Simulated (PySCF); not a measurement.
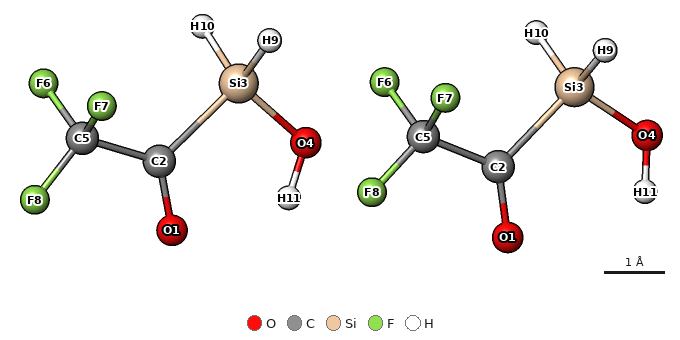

Two geometries of C₂H₃F₃O₂Si, drawn at one scale. One is the start of a relaxation, the other its converged end. A ball-and-stick model, seen at a tilt.

All numbers below come from PBE0-D3(BJ)/def2-SVP geometry optimisation, gas phase (PySCF 2.14.0, density-fitted response routines). 

**Which one is relaxed?**

The left one is the relaxed one. The start comes from GFN2-xTB. Its atoms were then displaced at random by about 0.01 Å. The atom that moves furthest after the best rigid fit is H11 (0.33 Å). Largest moves by element: H 0.33 Å, F 0.17 Å, O 0.14 Å, Si 0.10 Å, C 0.09 Å. Near-neighbour distances that change, for instance: Si3–H10 1.451 → 1.488 Å, C2–Si3 1.914 → 1.944 Å, O4–H11 0.946 → 0.970 Å, C5–F6 1.355 → 1.335 Å. Among the angles between lasting bonds that change: Si3–O4–H11 119.9° → 110.8°, Si3–C2–C5 116.2° → 123.0°, C2–Si3–O4 105.9° → 100.5°. After 8 geometry steps the energy has fallen by 3.15 kcal/mol.

The PBE0-D3(BJ)/def2-SVP geometry optimisation behind this (11 atoms in its input) took 1.9 min on one thread of Arm Neoverse N1, with a peak memory of 0.55 GiB. The host was shared with other jobs.
